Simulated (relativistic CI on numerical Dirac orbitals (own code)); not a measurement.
# Run report: Mn⁵⁺, relativistic CI calculation

System: Mn⁵⁺.
Method: Dirac-Coulomb-Breit CI, KLI orbitals optimised for each configuration, model QED (radiative potential, 1s self-energy scaled to tabulated hydrogen-like ionisation energies), valence Slater integrals scaled by 0.75, one configuration in a parametric crystal field (relativistic CI on numerical Dirac orbitals, in-house).

**Input**
```
atom Mn  Z=25  charge=5  electrons=20
nucleus A=55  rms_radius_fm=3.7057
hamiltonian dirac-coulomb  breit=on  qed=on  c_scale=1
orbitals kli  potential=per-configuration
slater_scale 0.75
correlation none
mixing on
configurations
  [Ar] 3d2
end
crystal_field D4h 10Dq=36450 Ds=-1350 Dt=510
```

The program writes its results to a structured record and prints no log; tables and figures of this report are taken from that record.

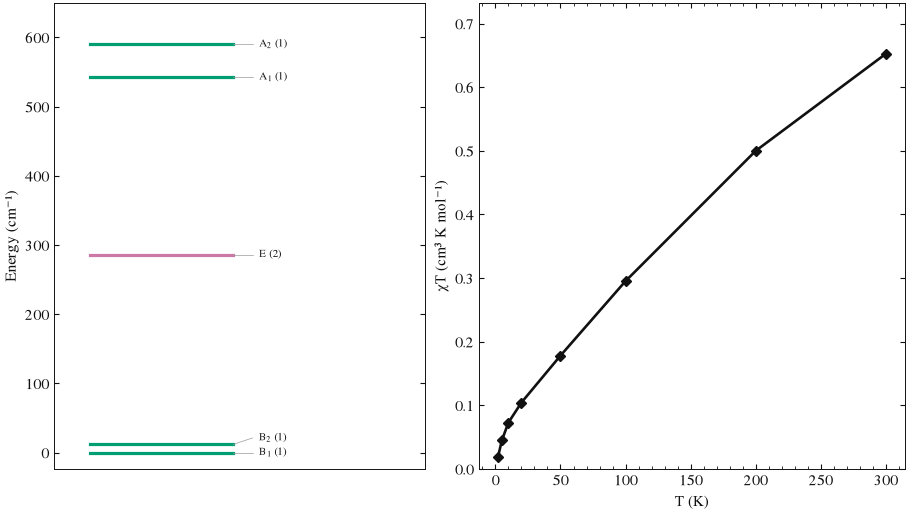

Figure 1. Mn⁵⁺ (3d²) in a field of D4h symmetry with 10Dq = 36,450, Ds = −1,350, Dt = 510 cm⁻¹. Labels give the double-group representation and, in brackets, the degeneracy; the lowest 5 of 35 levels are drawn. One open-shell configuration in a parametric field without covalency; powder susceptibility by Van Vleck's formula. The ground level is B₁, a singlet, with total spin S = 1.00 (from expectation values). The next level lies at 12 cm⁻¹ (B₂). The field lowers the ground state by 26,000 cm⁻¹ against the free ion. χT is 0.0190 cm³ K mol⁻¹ at 2 K, 0.178 at 50 K and 0.653 at 300 K, an effective moment of 2.28 μB at room temperature.

**Summary**

| quantity | value |
| --- | --- |
| outcome | converged |
| levels computed | 35 |
| hardware | 1 CPU thread, shared host |
